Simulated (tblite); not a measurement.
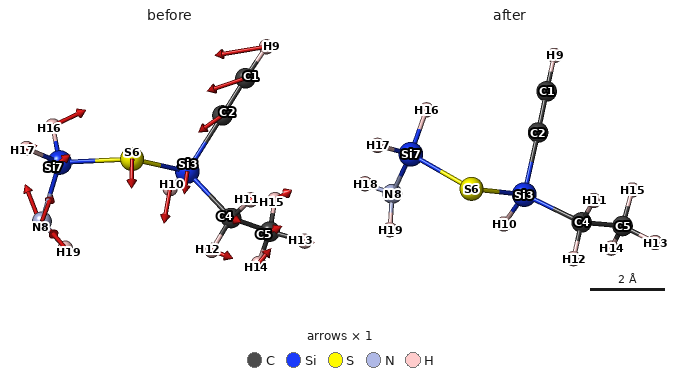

The structure of C₄H₁₁NSSi₂ before (left) and after (right) a relaxation, at one scale. The red arrows give the displacements, at their true length.

A ball-and-stick model, seen face on.

Level of theory: tblite, GFN2-xTB geometry optimisation, gas phase. 

**Summarise the run.**

The atom that moves furthest after the best rigid fit is H9 (1.53 Å). Largest moves by element: H 1.53 Å, C 1.17 Å, N 1.00 Å, S 0.87 Å, Si 0.65 Å. Some distances before and after: Si3–S6 2.107 → 2.157 Å, Si7–N8 1.768 → 1.719 Å, N8–H18 1.054 → 1.007 Å, N8–H19 1.042 → 1.008 Å. Among the angles between lasting bonds that change: Si3–S6–Si7 114.5° → 102.5°, N8–Si7–H17 107.2° → 118.0°, Si7–N8–H18 108.6° → 119.2°. Among other motions, groups turn about Si3–S6 by about 50°, C4–C5 by about 30°. Over 222 geometry steps the energy falls by 0.606 eV. The run took 3.6 s on 1 thread of Arm Neoverse N1, on a shared host.
